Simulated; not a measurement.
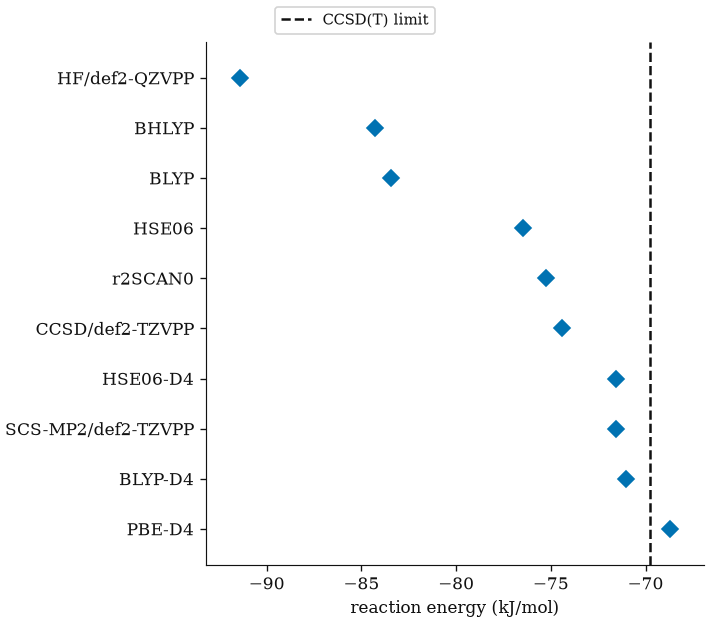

Electronic reaction energy of C₄H₁₁N (CCC(C)N) + H₂ ([H][H]) → C₃H₉N (CC(C)N) + CH₄ (C) (SMILES in brackets) at several levels (functionals in def2-TZVPP unless a basis is named), isolated molecules at PBE0-D4 triple-zeta geometries, minima by their frequencies, no zero-point or thermal terms. The line is frozen-core CCSD(T) at the basis limit (MP2 extrapolated from triple and quadruple zeta, plus CCSD(T) less MP2 in a smaller set). No dispersion term is added to BHLYP, BLYP, HSE06 and r2SCAN0. The distance of CCSD/def2-TZVPP and SCS-MP2/def2-TZVPP to the limit includes basis error.

Question: Which level comes closest to the line (CCSD(T) limit), and which misses most?

Answer: Closest PBE-D4 (−68.7 kJ/mol), against −69.8 kJ/mol; farthest HF/def2-QZVPP (−91.4 kJ/mol).

Question: Give the values.

Answer:
```tsv
level	kJ/mol	less CCSD(T) limit
HF/def2-QZVPP	−91.4	−21.6
BHLYP	−84.3	−14.5
BLYP	−83.4	−13.7
HSE06	−76.5	−6.7
r2SCAN0	−75.2	−5.5
CCSD/def2-TZVPP	−74.4	−4.7
HSE06-D4	−71.6	−1.8
SCS-MP2/def2-TZVPP	−71.5	−1.8
BLYP-D4	−71.0	−1.2
PBE-D4	−68.7	1.0
CCSD(T) limit	−69.8	0.0
```

Note: one conformer of each flexible molecule.
